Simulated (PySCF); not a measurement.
# Cl2H7NSi3: what the fields show

Input file:

```
{"job": {"kind": "nmr", "xc": "PBE0", "basis": "pcSseg-1"}, "charge": 0, "multiplicity": 1}
Si     0.174543     0.849462    -0.882833
Si    -0.482160     1.163812     1.332933
N      0.219498    -0.788497    -1.395357
Si    -0.111697    -2.242074    -0.480864
Cl    -1.119859     1.928095    -2.093836
Cl     2.040331     1.721331    -1.142307
H      0.452207     0.467002     2.266089
H     -0.434762     2.635195     1.578308
H     -1.873649     0.662736     1.538105
H      0.500012    -0.925001    -2.365770
H     -0.576800    -1.801413     0.866711
H     -1.174847    -3.058578    -1.138810
H      1.105412    -3.094839    -0.327169
```

Command:

```sh
OMP_NUM_THREADS=1 python cluster_run.py task.json out
```

Geometry: PBE0-D3(BJ)/def2-SVP.

All numbers below come from PySCF, PBE0/pcSseg-1, SCF density, gas phase, non-relativistic.

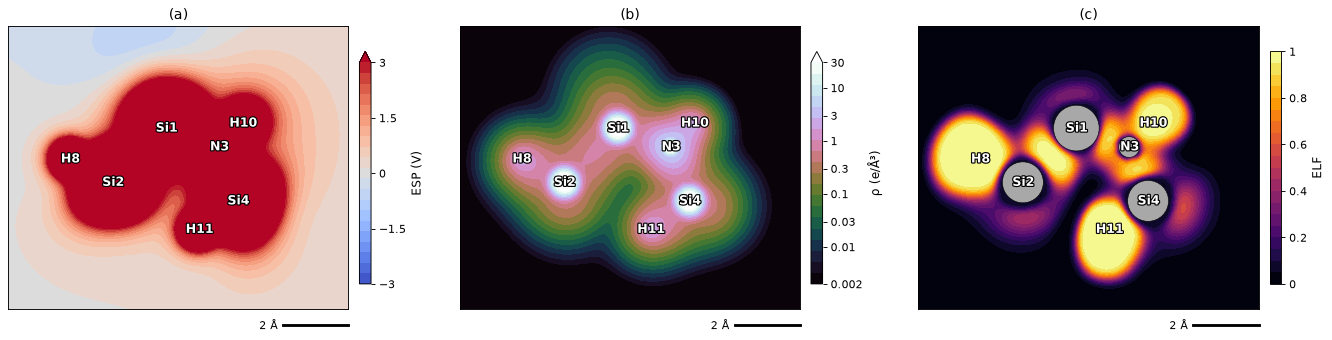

Figure 1. (a) electrostatic potential; (b) electron density; (c) ELF on the plane of atoms Si1, Si2 and H8. Grey discs cover the atomic cores in the ELF map.

What do the fields say about this system?

The plane passes through Si, N and H nuclei.
Si–N (1.72 Å): ρ is about 1.1 e/Å³ halfway; the ELF peaks at about 0.90 between the atoms: a polar covalent bond.
Si–Si (2.33 Å): the density is about 0.68 e/Å³ at the midpoint; the ELF peaks at about 1 between the atoms (a shared electron pair).
N–H (1.02 Å): ρ at the midpoint is about 2.7 e/Å³; the ELF climbs to about 1 towards the hydrogen, as it does in any bond to H: an ordinary covalent bond to hydrogen.
Si–H (1.49 Å): ρ is about 0.79 e/Å³ halfway; the ELF climbs to about 1 towards the hydrogen.
In this plane, outside the dense part of the molecule, the potential is most negative (−0.6 V) near Cl6, which lies off the plane.

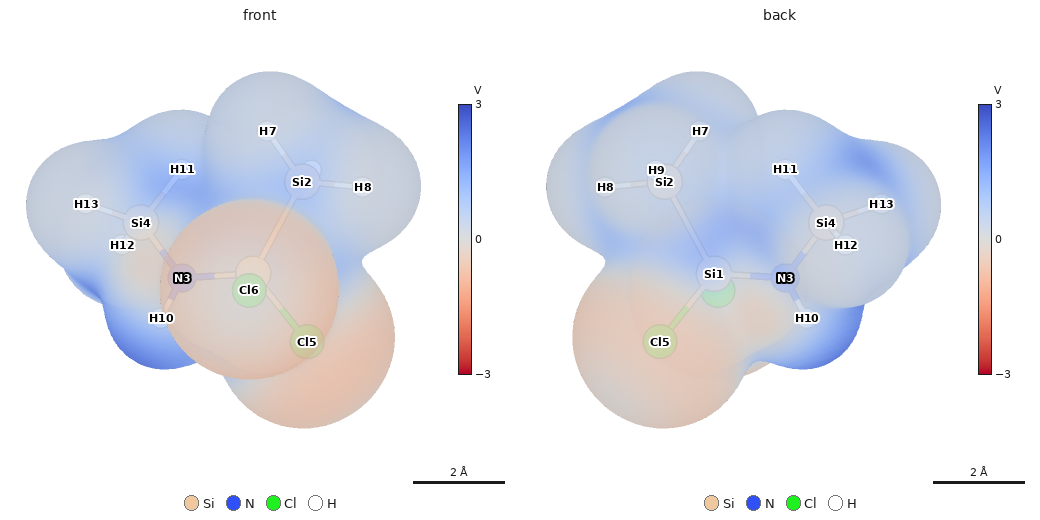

Figure 2. The molecular electrostatic potential painted on the density surface at 0.002 e/bohr³, seen from the front and from behind; red is negative and blue positive.

Which sites attract a positive test charge, and which a negative one?

A positive charge is drawn to the negative regions and a negative charge to the positive ones. The most negative region (about −0.6 V) lies over Cl5 and Cl6, the most positive (about +2.1 V) over H10.

What dipole moment does the calculation give?

Its dipole moment is 2.35 D.

Timing: the PBE0/pcSseg-1 NMR shielding run behind this (13 atoms in its input) took 31 s on one thread of Arm Neoverse V1, with a peak memory of 0.96 GiB. The host was shared, so the time is rough.
